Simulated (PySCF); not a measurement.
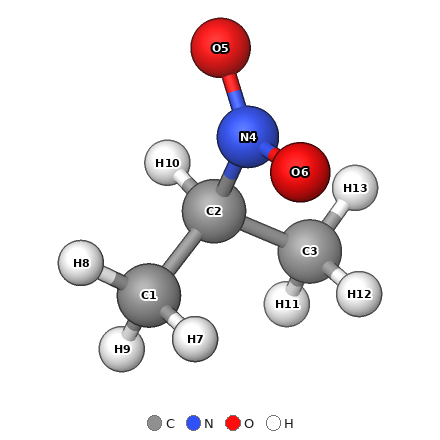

C₃H₇NO₂, SMILES CC(C)[N+](=O)[O-]. Vertical core-electron binding energies by ΔSCF (SCAN, pcX-2 on the ionised atom, pcseg-1 elsewhere, spin-free X2C; PySCF 2.14.0, at a PBE0-D3(BJ)/def2-SVP geometry (no frequency check)), gas phase, against the vacuum level. One atom of each kind was ionised; within a panel, areas follow the number of like atoms, each panel is scaled alone, Gaussians of 0.6 eV full width. Only the regions named are shown.

Predict the C 1s and N 1s photoelectron lines.

| level | atoms | binding energy (eV) |
| --- | --- | --- |
| C 1s | C2 | 292.4 |
| C 1s | C1, C3 | 291.4 |
| N 1s | N4 | 411.7 |

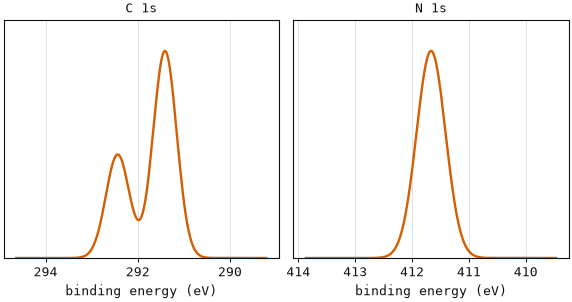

Note: one conformer of a flexible molecule.

The PySCF run behind this (13 atoms in its input) needed 54 s of wall time on one thread (processor not recorded).
